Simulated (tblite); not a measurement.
# C2FNSe (SMILES N#CC(F)=[Se]) at IPEA1-xTB

Aim: the vertical ionisation energy of C2FNSe at IPEA1-xTB, from 2 runs. 

Program for the calculation: tblite 0.8.0.

19 further runs of the same task are left out: 19 set aside as unsound or not needed.

### 1 The molecule

C2FNSe has 5 atoms, charge 0, and is taken as a singlet. SMILES: `N#CC(F)=[Se]`. Geometry: a GFN2-xTB relaxation, a rough one for these elements and not checked as a minimum.

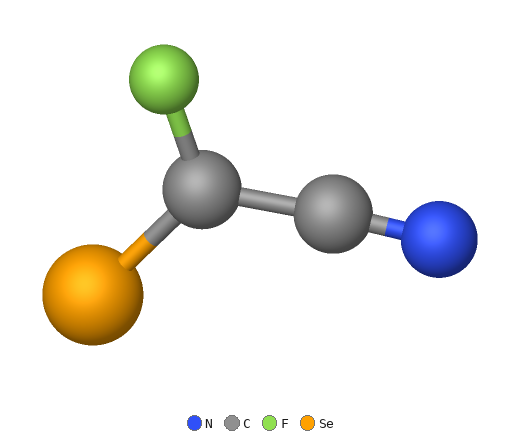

Viewed from a chosen angle; nitrogen blue, carbon grey, fluorine green, selenium orange.

### 2 Energy and gradient at IPEA1-xTB

Input file script.py:

```python
# IPEA1-xTB energy and gradient
import json
import numpy as np
from tblite.interface import Calculator
from tblite.interface import symbols_to_numbers

geometry = """
N      0.685730    -0.934110     1.714040
C      0.311460    -0.474250     0.731390
C     -0.155680     0.160570    -0.433170
F     -0.269210    -0.618980    -1.509520
Se    -0.572300     1.866770    -0.502740
"""
lines = [l.split() for l in geometry.strip().splitlines()]
symbols = [l[0] for l in lines]
numbers = np.array(symbols_to_numbers(symbols))
positions = np.array([l[1:4] for l in lines], float) / 0.5291772

tb = Calculator("IPEA1-xTB", numbers, positions, charge=0, uhf=0)
tb.set("verbosity", 0)
tb.set("accuracy", 0.1)
tb.add("spin-polarization", 1.0)
result = tb.singlepoint()

print(f"E(total): {result.get('energy') * 627.5095:.8f} kcal/mol")
eps = np.atleast_2d(result.get("orbital-energies")) * 27.211386
occ = np.atleast_2d(result.get("orbital-occupations"))
filled = occ.sum(axis=0) if eps.shape[0] == 1 else occ[0]
homo = np.nonzero(filled > 0.5)[0].max()
print("  MO   occupation   energy/eV")
for i in range(max(0, homo - 4), min(eps.shape[1], homo + 5)):
    print(f"{i + 1:4d} {filled[i]:10.4f} {eps[0, i]:12.4f}")
mu = result.get("dipole") * 2.541746
print(f"|mu|: {np.linalg.norm(mu):.4f} D, components " + " ".join(f"{c:.4f}" for c in mu))
q = result.get("charges")
g = result.get("gradient")
print("atom     charge      dE/dx        dE/dy        dE/dz   (Eh/bohr)")
for i, s in enumerate(symbols):
    print(f"{s:<2}{i + 1:<3} {q[i]:9.4f} {g[i, 0]:12.7f} {g[i, 1]:12.7f} {g[i, 2]:12.7f}")
print(f"gradient norm {np.linalg.norm(g):.6f} Eh/bohr")
out = {k: np.asarray(result.get(k)).tolist() for k in ("energy", "gradient", "charges", "dipole", "orbital-energies", "orbital-occupations")}
out.update(symbols=symbols, positions=(positions * 0.529177210903).tolist())
json.dump(out, open("results.json", "w"))
```

Command:

```
$ python script.py
```

What it wrote:

```text
E(total): -10922.73402307 kcal/mol
  MO   occupation   energy/eV
   9     1.0000     -15.7360
  10     1.0000     -15.2305
  11     1.0000     -14.2792
  12     1.0000     -12.9739
  13     1.0000     -11.8203
  14     0.0000      -9.8138
  15     0.0000      -6.8499
  16     0.0000      -6.1501
  17     0.0000      -4.7277
|mu|: 2.1021 D, components -0.7034 1.4466 -1.3534
atom     charge      dE/dx        dE/dy        dE/dz   (Eh/bohr)
N 1     -0.2086    0.0019480   -0.0035215    0.0044543
C 2      0.1409    0.0017059   -0.0009366    0.0048169
C 3      0.1758   -0.0008358    0.0166601    0.0114139
F 4     -0.1115   -0.0020858   -0.0149180   -0.0202927
Se5      0.0034   -0.0007322    0.0027162   -0.0003924
gradient norm 0.033441 Eh/bohr
```

It took 0.27 s on 1 thread of Intel Xeon at 2.50GHz (Skylake/Cascade Lake), shared host.

### 3 The doublet cation, same level

Input file run.py:

```python
import json
import numpy as np
from tblite.interface import Calculator
from tblite.interface import symbols_to_numbers

geometry = """
N      0.685730    -0.934110     1.714040
C      0.311460    -0.474250     0.731390
C     -0.155680     0.160570    -0.433170
F     -0.269210    -0.618980    -1.509520
Se    -0.572300     1.866770    -0.502740
"""
lines = [l.split() for l in geometry.strip().splitlines()]
symbols = [l[0] for l in lines]
numbers = np.array(symbols_to_numbers(symbols))
positions = np.array([l[1:4] for l in lines], float) / 0.529177210903

calc = Calculator("IPEA1-xTB", numbers, positions, charge=1, uhf=1)
calc.set("accuracy", 0.1)
calc.add("spin-polarization", 1.0)
res = calc.singlepoint()

print(f"Energy: {res.get('energy'):.8f} Eh")
eps = np.atleast_2d(res.get("orbital-energies")) * 27.211386
occ = np.atleast_2d(res.get("orbital-occupations"))
filled = occ.sum(axis=0) if eps.shape[0] == 1 else occ[0]
homo = np.nonzero(filled > 0.5)[0].max()
print(f"HOMO {eps[0, homo]:.4f} eV")
if homo + 1 < eps.shape[1]:
    print(f"LUMO {eps[0, homo + 1]:.4f} eV, gap {eps[0, homo + 1] - eps[0, homo]:.4f} eV")
mu = res.get("dipole") * 2.541746
print(f"Dipole moment: {np.linalg.norm(mu):.4f} D, components " + " ".join(f"{c:.4f}" for c in mu))
q = res.get("charges")
g = res.get("gradient")
print("atom     charge      dE/dx        dE/dy        dE/dz   (Eh/bohr)")
for i, s in enumerate(symbols):
    print(f"{s:<2}{i + 1:<3} {q[i]:9.4f} {g[i, 0]:12.7f} {g[i, 1]:12.7f} {g[i, 2]:12.7f}")
print(f"gradient norm {np.linalg.norm(g):.6f} Eh/bohr")
out = {k: np.asarray(res.get(k)).tolist() for k in ("energy", "gradient", "charges", "dipole", "orbital-energies", "orbital-occupations")}
out.update(symbols=symbols, positions=(positions * 0.529177210903).tolist())
json.dump(out, open("results.json", "w"))
```

Command:

```
$ python run.py
```

What it wrote:

```text
------------------------------------------------------------
  cycle        total energy    energy error   density error
------------------------------------------------------------
      1     -16.22998009664  -1.6437526E+01   5.0085482E-01
      2     -15.88365740257   3.4632269E-01   5.0875621E-01
      3     -16.49640552576  -6.1274812E-01   3.1594293E-01
      4     -16.76555109356  -2.6914557E-01   1.2149167E-01
      5     -16.84486924573  -7.9318152E-02   6.3190366E-02
      6     -16.84308913359   1.7801121E-03   4.5468337E-02
      7     -16.84822366337  -5.1345298E-03   2.2479772E-02
      8     -16.84886448471  -6.4082134E-04   1.1010683E-02
      9     -16.84957442412  -7.0993941E-04   3.9405124E-03
     10     -16.84960465495  -3.0230830E-05   2.2650323E-03
     11     -16.84960880853  -4.1535803E-06   5.9454144E-04
     12     -16.84961024283  -1.4343001E-06   2.5698922E-04
     13     -16.84961035817  -1.1534046E-07   5.4013143E-05
     14     -16.84961036321  -5.0421995E-09   2.2101180E-05
     15     -16.84961036351  -3.0022207E-10   2.5423986E-06
     16     -16.84961036354  -3.2496672E-11   7.2453580E-07
------------------------------------------------------------

 total:                                   0.018 sec
Energy: -16.84961036 Eh
HOMO -19.3960 eV
LUMO -16.5012 eV, gap 2.8948 eV
Dipole moment: 6.3640 D, components -1.9476 5.5667 -2.3915
atom     charge      dE/dx        dE/dy        dE/dz   (Eh/bohr)
N 1     -0.0346    0.0056087   -0.0053781    0.0162779
C 2      0.2010   -0.0020506   -0.0036026   -0.0111696
C 3      0.2847   -0.0033209    0.0715967    0.0490071
F 4      0.0280   -0.0047869   -0.0436268   -0.0545491
Se5      0.5209    0.0045496   -0.0189893    0.0004337
gradient norm 0.115280 Eh/bohr
```

Run time: 0.33 s. Hardware: 1 thread of Intel Xeon at 2.50GHz (Skylake/Cascade Lake), shared host.

### 4 Results

At IPEA1-xTB:

```
                                             quantity         value
                         singlet C2FNSe: total energy  -17.40648 Eh
                        singlet C2FNSe: dipole moment        2.10 D
                          singlet C2FNSe: HOMO energy     -11.82 eV
                          singlet C2FNSe: LUMO energy      -9.81 eV
                        singlet C2FNSe: HOMO–LUMO gap       2.01 eV
             singlet C2FNSe: largest force on an atom    1.300 eV/Å
                         doublet cation: total energy  -16.84961 Eh
doublet cation: HOMO energy (as the program lists it)     -19.40 eV
doublet cation: LUMO energy (as the program lists it)     -16.50 eV
             doublet cation: largest force on an atom    4.465 eV/Å
   vertical ionisation energy (to the doublet cation)     15.153 eV
```

In words: The vertical ionisation energy comes to 15.15 eV (1462 kJ/mol). The largest force (singlet C2FNSe) is 1.30 eV/Å: the shape isn't a stationary point for this species at this level. xTB total energies overstate such differences by several eV unless an empirical shift is taken off; none is applied here. Mulliken charges (singlet C2FNSe) run from -0.21 on N1 to +0.18 on C3.
